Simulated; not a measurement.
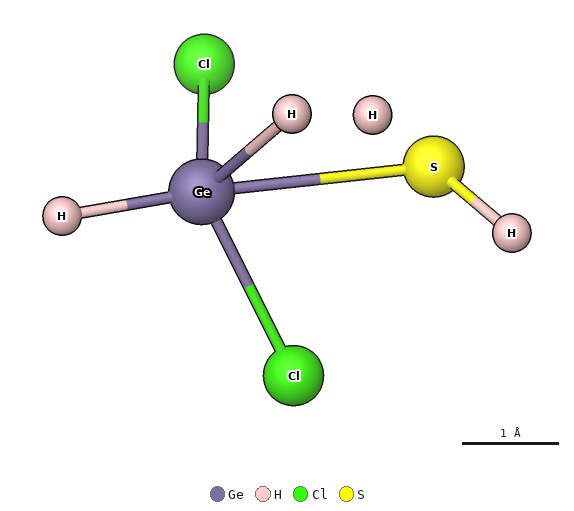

Fig. 1: The input geometry (ball-and-stick view, seen at a tilt). Sticks mark near contacts. Bond lengths as drawn: Cl–Ge 2.22 Å, Ge–H 1.55 to 1.90 Å, Ge–S 2.55 Å and H–S 1.40 Å.

# GeH₄SCl₂: geometry relaxation

GeH₄SCl₂, computed with RKS PBE0-D4/def2-SVP.

The input holds or restrains some coordinates. It belongs to a series of runs on one base structure; here: pulled along the bonds that form and break, towards end B.

## The input
```yaml
crystal:
  periodic: [false, false, false]
  atoms:
    - { symbol: Ge, position_ang: [0.0, 0.0, 0.0] }
    - { symbol: H, position_ang: [0.0, 0.0, 1.9] }
    - { symbol: Cl, position_ang: [2.0935, 0.0, -0.7393] }
    - { symbol: Cl, position_ang: [-1.0456, 1.8115, -0.7393] }
    - { symbol: H, position_ang: [-0.73, -1.2648, -0.5162] }
    - { symbol: S, position_ang: [1.3373, 2.0168, 0.8041] }
    - { symbol: H, position_ang: [2.4142, 1.5819, 1.5858] }
    - { symbol: H, position_ang: [0.5398, 0.814, 1.9513] }
basis:
  gaussian: { orbitals: def2-SVP }
hamiltonian:
  xc: pbe0
  dispersion: d4
relax:
  f_tol: 0.15
  max_steps: 25
  restrain:
    - { distance: [0, 5], at: 2.25, k: 30.0 }
    - { distance: [7, 1], at: 0.66, k: 30.0 }
    - { distance: [0, 1], at: 2.75, k: 30.0 }
    - { distance: [7, 5], at: 2.6, k: 30.0 }
output:
  orbitals: {}
```

Launched with:
```bash
dft run input.yaml --threads 2 --pin off --max-ram 3072MiB --backend cpu --events-out ev --progress --plain --runs-dir out
```

## What the program printed
```
The last accepted step is kept in [file] (removed where the run ends without a failure and the disk answers)
Engine: dft, x86_64-unknown-linux-gnu
Functional definition: PBE0
  parameter a = 0.25
  parameter kappa = 0.804
  parameter beta = 0.06672455060314922
  exchange = (1 - a)*pbe_x(kappa = kappa, mu = beta*pi^2/3) + a*exact_x
  correlation = pbe_c(beta = beta)
1075 factors; integrals over basis functions are off by at most 5.6e-4 eV
mean field evaluation 1: about -92422.4090 eV, gradient 2.8e1 eV
mean field evaluation 2: about -92409.0954 eV, gradient 6.9e1 eV
mean field evaluation 4: about -92424.4142 eV, gradient 3.3e0 eV
mean field evaluation 8: about -92424.4715 eV, gradient 5.9e-2 eV
mean field evaluation 16: about -92424.4715 eV, gradient 7.8e-5 eV
mean field -92424.47148857 eV, -3396.5366796480 hartree, gradient 7.8e-5 eV, S^2 0.000000; 0 other end points of the search recorded, 0 dependent functions left out
the calculation of the forces begins
reference -92424.47151179 eV, -3396.5366805015 hartree; 43, 43 occupied and 63, 63 virtual orbitals, 1075 factors
relax step   1: F+E_penalty+E_count = -92424.71838474 eV  Δ(F+E_penalty+E_count) = +0.000e0 eV  max|allowed force component| = 3.895e0 eV/Å  E_restraint = 22.28733779 eV  max|allowed force component, restraints' pulls added| = 2.538e1 eV/Å  Δτ_max = 0.0000 Å  (29 SCF iters, accepted)
  distance Ge 0 - S 5 = 2.5500 Å
  distance H 7 - H 1 = 0.9781 Å
  distance Ge 0 - H 1 = 1.9000 Å
  distance H 7 - S 5 = 1.8436 Å
these checks for a lower state are left out or cut short: starts, cluster_reference, orbital_swaps, neighbouring_geometries, increment
1075 factors; integrals over basis functions are off by at most 3.4e-4 eV
mean field -92424.68568918 eV, -3396.5445513752 hartree, gradient 6.5e-5 eV, S^2 0.000000; 0 other end points of the search recorded, 0 dependent functions left out
[... from here on the field's lines of each further geometry are left out, up to the last ...]
relax step   2: F+E_penalty+E_count = -92424.91903506 eV  Δ(F+E_penalty+E_count) = -2.007e-1 eV  max|allowed force component| = 2.764e0 eV/Å  E_restraint = 8.58741233 eV  max|allowed force component, restraints' pulls added| = 1.558e1 eV/Å  Δτ_max = 0.1948 Å  (38 SCF iters, accepted)
relax step   3: F+E_penalty+E_count = -92425.45687901 eV  Δ(F+E_penalty+E_count) = -5.378e-1 eV  max|allowed force component| = 3.549e0 eV/Å  E_restraint = 1.60647841 eV  max|allowed force component, restraints' pulls added| = 7.092e0 eV/Å  Δτ_max = 0.1946 Å  (36 SCF iters, accepted)
relax step   4: F+E_penalty+E_count = -92426.75977240 eV  Δ(F+E_penalty+E_count) = -1.303e0 eV  max|allowed force component| = 2.861e0 eV/Å  E_restraint = 0.14679400 eV  max|allowed force component, restraints' pulls added| = 2.234e0 eV/Å  Δτ_max = 0.1950 Å  (31 SCF iters, accepted)
relax step   5: F+E_penalty+E_count = -92427.62068939 eV  Δ(F+E_penalty+E_count) = -8.609e-1 eV  max|allowed force component| = 1.994e0 eV/Å  E_restraint = 0.04630062 eV  max|allowed force component, restraints' pulls added| = 1.021e0 eV/Å  Δτ_max = 0.1945 Å  (28 SCF iters, accepted)
relax step   6: F+E_penalty+E_count = -92428.09134294 eV  Δ(F+E_penalty+E_count) = -4.707e-1 eV  max|allowed force component| = 1.425e0 eV/Å  E_restraint = 0.06858270 eV  max|allowed force component, restraints' pulls added| = 5.904e-1 eV/Å  Δτ_max = 0.1945 Å  (29 SCF iters, accepted)
relax step   7: F+E_penalty+E_count = -92428.43759905 eV  Δ(F+E_penalty+E_count) = -3.463e-1 eV  max|allowed force component| = 1.237e0 eV/Å  E_restraint = 0.07735750 eV  max|allowed force component, restraints' pulls added| = 8.178e-1 eV/Å  Δτ_max = 0.1994 Å  (28 SCF iters, accepted)
relax step   8: F+E_penalty+E_count = -92428.65293148 eV  Δ(F+E_penalty+E_count) = -2.153e-1 eV  max|allowed force component| = 1.402e0 eV/Å  E_restraint = 0.06842288 eV  max|allowed force component, restraints' pulls added| = 5.199e-1 eV/Å  Δτ_max = 0.1999 Å  (26 SCF iters, accepted)
relax step   9: F+E_penalty+E_count = -92428.75413796 eV  Δ(F+E_penalty+E_count) = -1.012e-1 eV  max|allowed force component| = 1.558e0 eV/Å  E_restraint = 0.05999203 eV  max|allowed force component, restraints' pulls added| = 1.548e-1 eV/Å  Δτ_max = 0.1747 Å  (27 SCF iters, accepted)
the calculation of the forces begins
reference -92428.54730305 eV, -3396.6864630676 hartree; 43, 43 occupied and 63, 63 virtual orbitals, 1075 factors
relax step  10: F+E_penalty+E_count = -92428.76040996 eV  Δ(F+E_penalty+E_count) = -6.272e-3 eV  max|allowed force component| = 1.614e0 eV/Å  E_restraint = 0.05716617 eV  max|allowed force component, restraints' pulls added| = 7.495e-2 eV/Å  Δτ_max = 0.0670 Å  (28 SCF iters, accepted)
  distance Ge 0 - S 5 = 2.2367 Å
  distance H 7 - H 1 = 0.7183 Å
  distance Ge 0 - H 1 = 2.7635 Å
  distance H 7 - S 5 = 2.6071 Å
1075 factors; integrals over basis functions are off by at most 3.5e-4 eV
mean field evaluation 96: about -92428.5473 eV, gradient 2.8e-4 eV
```

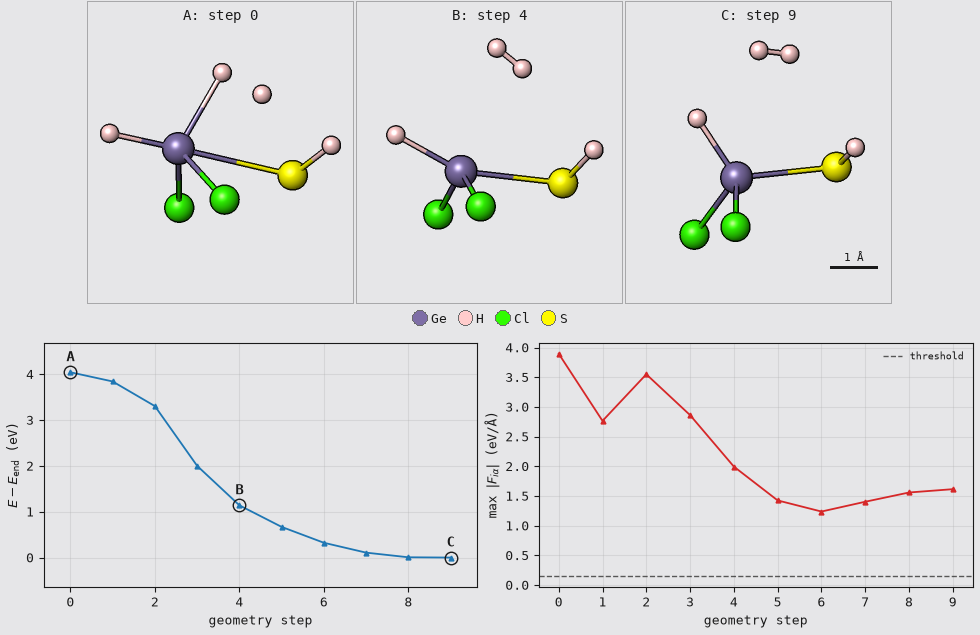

Fig. 2: Frames of the restrained relaxation (ball-and-stick view, seen at a tilt) above the curves, on which the letters mark them (the first geometry is step 0 here and step 1 in the log).

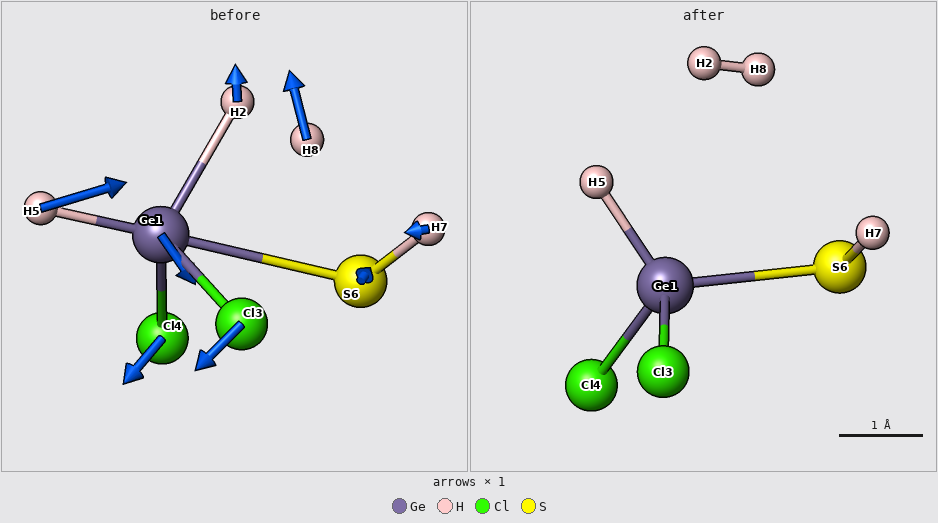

Fig. 3: Before (left) and after (right) the restrained relaxation, at one scale (ball-and-stick view, seen at a tilt). The blue arrows give the displacements, at true length. The largest move after the best rigid fit is that of H5, 1.13 Å. By element the largest moves are H 1.13 Å, Cl 0.84 Å, Ge 0.76 Å, S 0.29 Å. Distances before and after: Ge1–H2 1.900 → 2.764 Å, Ge1–S6 2.550 → 2.237 Å, H2–H8 0.978 → 0.718 Å, Ge1–Cl4 2.218 → 2.145 Å. New bonds form: H2–H8 (0.98 → 0.72 Å). Among the angles that change: H5–Ge1–S6 176.5° → 118.1°, Cl3–Ge1–S6 67.1° → 108.3°, Cl4–Ge1–S6 72.9° → 104.5°. Over 9 geometry steps the energy falls by 4.042 eV. The largest force component goes from 3.9 to 1.6 eV/Å. (Atoms are counted from 1 in the order of the input.)

```
mean field -92428.54727984 eV, -3396.6864622148 hartree, gradient 7.8e-6 eV, S^2 0.000000; 1 other end points of the search recorded, 0 dependent functions left out
the calculation of the forces begins
reference -92428.54730305 eV, -3396.6864630676 hartree; 43, 43 occupied and 63, 63 virtual orbitals, 1075 factors
Total energy: -92428.76043316 eV, -3396.6942954548 hartree
Atom 0 at     0.382423     0.555549    -0.306931 Å, force     0.235643     0.465203    -0.072640 eV/Å
Atom 1 at    -0.078995    -0.232569     2.301343 Å, force    -0.650110    -1.614177    -0.314632 eV/Å
Atom 2 at     1.965948    -0.226651    -1.534514 Å, force    -0.002339    -0.013777    -0.018897 eV/Å
Atom 3 at    -1.046289     1.583328    -1.532987 Å, force     0.001245    -0.020960    -0.012360 eV/Å
Atom 4 at    -0.307409    -0.632613     0.354807 Å, force    -0.017083    -0.023052    -0.042190 eV/Å
Atom 5 at     1.236533     2.147752     1.011437 Å, force    -0.060699    -0.127453    -0.395285 eV/Å
Atom 6 at     2.298421     1.385893     1.358885 Å, force     0.002094    -0.003422     0.004822 eV/Å
Atom 7 at     0.158569     0.378712     2.594360 Å, force     0.491249     1.337636     0.851182 eV/Å
Dipole moment:     0.076950    -0.226017     0.351764 e Å
```

## Trajectory as extended XYZ (Å, eV, eV/Å), 10 frames, from step=1 to step=10
```
8
Properties=species:S:1:pos:R:3:forces:R:3 step=1 energy=-92424.71839
Ge    0.0000    0.0000    0.0000    1.3435   1.5663   0.1700
H     0.0000    0.0000    1.9000   -0.3943  -0.6146  -0.6185
Cl    2.0935    0.0000   -0.7393    0.2047  -2.7075  -1.7086
Cl   -1.0456    1.8115   -0.7393   -0.5934  -1.0716  -0.0580
H    -0.7300   -1.2648   -0.5162   -0.0587   0.0687   0.1057
S     1.3373    2.0168    0.8041   -0.0247   1.3286   3.8954
H     2.4142    1.5819    1.5858   -0.4685   0.1337  -0.9939
H     0.5398    0.8140    1.9513   -0.0086   1.2964  -0.7920
8
Properties=species:S:1:pos:R:3:forces:R:3 step=2 energy=-92424.91903
Ge    0.0620    0.0841   -0.1463    1.4743   1.7559   0.2403
H     0.0124    0.0187    2.0935   -0.2923  -0.5389   0.5388
Cl    2.1131   -0.0353   -0.7713    0.9830  -2.7643  -2.2181
Cl   -1.0605    1.8119   -0.7488   -1.2356  -0.3116  -0.8943
H    -0.7255   -1.2548   -0.5141    0.3550   0.7355   0.6192
S     1.3643    2.0616    0.7154    0.1072   0.9877   2.6285
H     2.4009    1.5873    1.5656   -0.9282   0.1858  -1.1161
H     0.4426    0.6860    2.0523   -0.4635  -0.0501   0.2016
8
Properties=species:S:1:pos:R:3:forces:R:3 step=3 energy=-92425.45688
Ge    0.1512    0.2090   -0.2627    0.6210   0.3404   0.8289
H    -0.0029   -0.0017    2.2653   -2.2291  -3.5493   0.9391
Cl    2.1482   -0.0937   -0.8266    1.5477  -2.7813  -2.3959
Cl   -1.0969    1.8182   -0.7815   -1.6247   0.3873  -1.3401
H    -0.7057   -1.2194   -0.4879    0.9287   1.5768   0.7369
S     1.3795    2.0889    0.6190    0.1494   0.6508   2.8153
H     2.3739    1.5923    1.5385   -1.1945   0.3293  -1.3544
H     0.3619    0.5658    2.1824    1.8015   3.0461  -0.2298
8
Properties=species:S:1:pos:R:3:forces:R:3 step=4 energy=-92426.75977
Ge    0.2426    0.3153   -0.2843    0.3337  -0.0260   0.3158
H    -0.0436   -0.0680    2.3895   -1.7547  -2.8613   0.7670
Cl    2.2071   -0.2342   -0.9483    0.3991  -1.3451  -1.2866
Cl   -1.1681    1.8267   -0.8551   -0.7817  -0.0231  -0.9778
H    -0.6428   -1.1159   -0.4430    1.0026   1.6064   0.7396
S     1.3584    2.1288    0.6209    0.1222  -0.0772   1.7963
H     2.3360    1.5978    1.4884   -0.8157   0.1941  -1.0180
H     0.3196    0.5089    2.2782    1.4946   2.5321  -0.3364
8
Properties=species:S:1:pos:R:3:forces:R:3 step=5 energy=-92427.62069
Ge    0.3061    0.3894   -0.2690    0.2041   0.0885  -0.2160
H    -0.0748   -0.1342    2.4199   -1.1300  -1.9943   0.4514
Cl    2.2028   -0.3289   -1.0593   -0.1263  -0.4489  -0.6626
Cl   -1.2071    1.7957   -0.9556   -0.1061  -0.2013  -0.6370
H    -0.5522   -0.9798   -0.3377    0.6634   1.0210   0.7346
S     1.3344    2.1641    0.6805   -0.1718  -0.1784   0.8875
H     2.3190    1.5782    1.4344   -0.2648  -0.0125  -0.4578
H     0.2810    0.4749    2.3332    0.9315   1.7257  -0.1001
8
Properties=species:S:1:pos:R:3:forces:R:3 step=6 energy=-92428.09134
Ge    0.3399    0.4349   -0.2781    0.2655   0.3824  -0.2250
H    -0.0859   -0.1863    2.3840   -0.7150  -1.4248   0.2059
Cl    2.1739   -0.3560   -1.1623   -0.2991  -0.0586  -0.4174
Cl   -1.1971    1.7699   -1.0666    0.1530  -0.2603  -0.4917
H    -0.4881   -0.8918   -0.1765    0.3605   0.5497   0.5904
S     1.3034    2.1820    0.7554   -0.2371  -0.2969   0.4039
H     2.3169    1.5480    1.4009   -0.0674  -0.0598  -0.2176
H     0.2462    0.4587    2.3896    0.5396   1.1683   0.1518
8
Properties=species:S:1:pos:R:3:forces:R:3 step=7 energy=-92428.43760
Ge    0.3630    0.4778   -0.2835    0.1778   0.4455  -0.1677
H    -0.0948   -0.2240    2.3500   -0.5782  -1.2374   0.1037
Cl    2.1159   -0.3419   -1.2734   -0.2475   0.0811  -0.2972
Cl   -1.1582    1.7266   -1.2082    0.2292  -0.2323  -0.3523
H    -0.4359   -0.8157    0.0002    0.2229   0.3461   0.4293
S     1.2746    2.1880    0.8424   -0.1178  -0.3845   0.1257
H     2.3297    1.5183    1.3747   -0.1067  -0.0073  -0.1443
H     0.2148    0.4302    2.4443    0.4203   0.9887   0.3028
8
Properties=species:S:1:pos:R:3:forces:R:3 step=8 energy=-92428.65293
Ge    0.3816    0.5203   -0.2718    0.0787   0.5495  -0.3366
H    -0.0994   -0.2428    2.3413   -0.6320  -1.4023   0.0151
Cl    2.0554   -0.2961   -1.3822   -0.2034   0.1379  -0.0995
Cl   -1.0961    1.6774   -1.3519    0.1722  -0.2217  -0.1934
H    -0.3685   -0.7413    0.1731    0.1031   0.2019   0.2552
S     1.2463    2.2012    0.9270    0.0234  -0.6097  -0.1188
H     2.2963    1.4369    1.3238   -0.0324   0.1753   0.0169
H     0.1936    0.4040    2.4871    0.4903   1.1691   0.4612
8
Properties=species:S:1:pos:R:3:forces:R:3 step=9 energy=-92428.75414
Ge    0.3843    0.5522   -0.2769    0.2319   0.4343  -0.3198
H    -0.0968   -0.2475    2.3243   -0.6668  -1.5582  -0.1449
Cl    1.9575   -0.2459   -1.5137    0.0224   0.0305  -0.0080
Cl   -1.0456    1.5913   -1.4952   -0.0056   0.0062  -0.0281
H    -0.3212   -0.6685    0.3000   -0.0053   0.0319   0.1354
S     1.2536    2.1763    0.9932   -0.0954  -0.2805  -0.3099
H     2.3079    1.4167    1.3711   -0.0040   0.0162   0.0006
H     0.1694    0.3849    2.5436    0.5229   1.3196   0.6747
8
Properties=species:S:1:pos:R:3:forces:R:3 step=10 energy=-92428.76041
Ge    0.3824    0.5555   -0.3069    0.2356   0.4652  -0.0726
H    -0.0790   -0.2326    2.3013   -0.6501  -1.6142  -0.3146
Cl    1.9659   -0.2267   -1.5345   -0.0023  -0.0138  -0.0189
Cl   -1.0463    1.5833   -1.5330    0.0012  -0.0210  -0.0124
H    -0.3074   -0.6326    0.3548   -0.0171  -0.0231  -0.0422
S     1.2365    2.1478    1.0114   -0.0607  -0.1275  -0.3953
H     2.2984    1.3859    1.3589    0.0021  -0.0034   0.0048
H     0.1586    0.3787    2.5944    0.4912   1.3376   0.8512
```

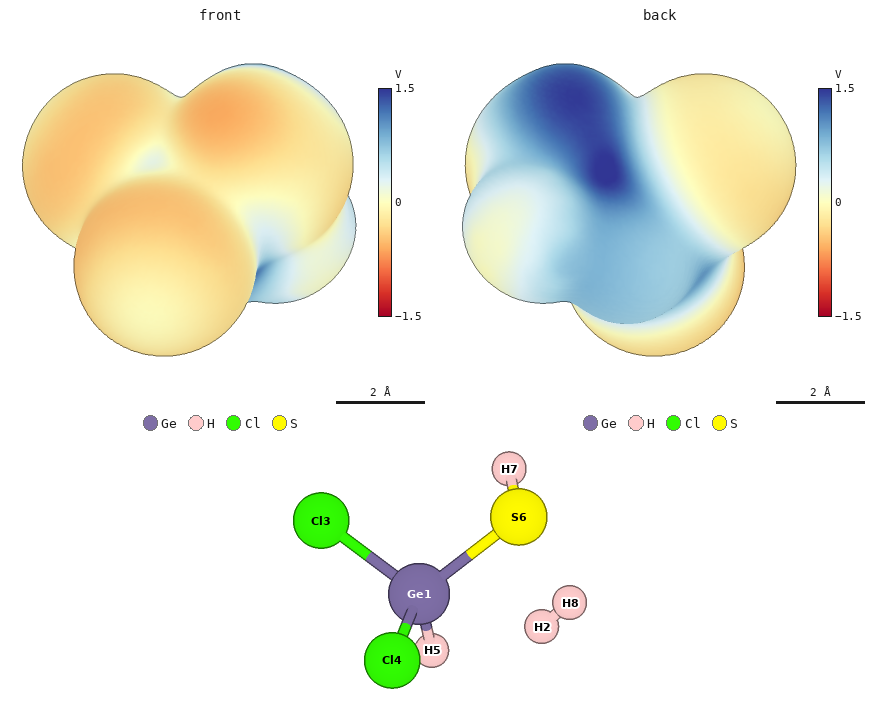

Fig. 4: The electrostatic potential painted on the density surface at 0.001 e/bohr³, seen at a tilt and from behind; red is negative and blue positive. The bare structure is drawn below in the same view. A positive charge is drawn to the negative regions and a negative charge to the positive ones.

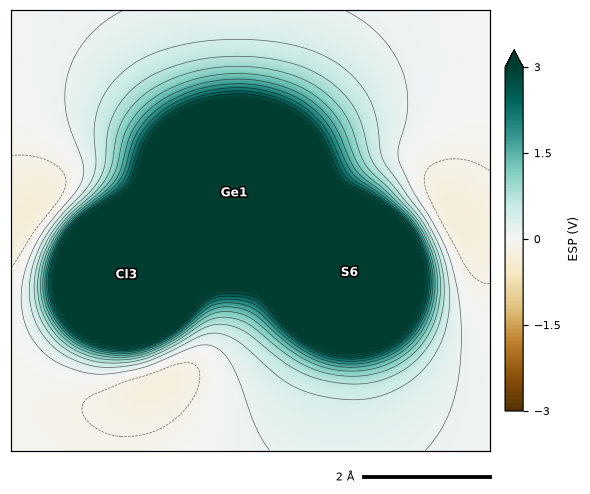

Fig. 5: Electrostatic potential on the plane of atoms Cl3, Ge1 and S6.

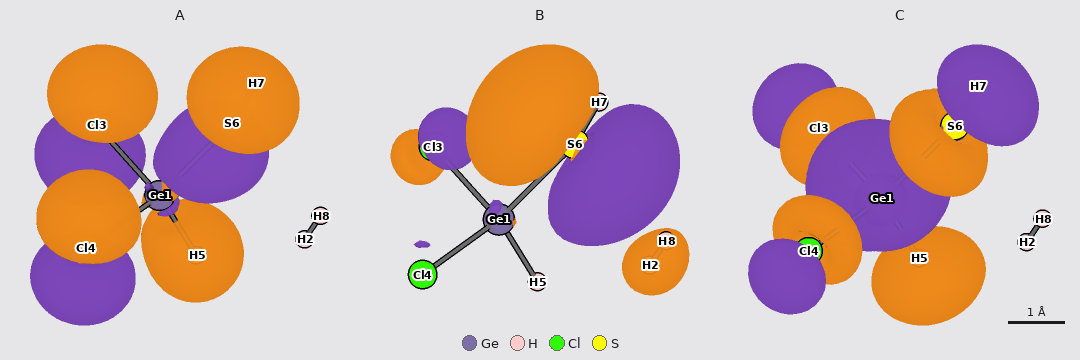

Fig. 6: Three frontier orbitals at ±0.1 Å⁻³ᐟ² (orange and purple are the two phases). A is the HOMO−1 (−8.97 eV). B is the HOMO (−7.88 eV). C is the LUMO (−1.05 eV). By Hirshfeld shares it lies mainly on Ge1 (35 %), S6 (25 %), Cl3 (15 %), Cl4 (10 %) and H5 (10 %). The HOMO–LUMO gap is 6.83 eV between the orbital energies.

## Summary

```tsv
quantity	value
outcome	converged under the restraints of the input
total energy	−92428.7604 eV
mean-field energy	−92428.5473 eV
largest force (length of the vector) at the end, held atoms and coordinates included	1.768 eV/Å
hardware	2 threads of Intel Xeon (Granite Rapids), 32 GiB of memory available, shared host
wall time	21 s (CPU time 39 s)
peak memory	0.28 GiB
```
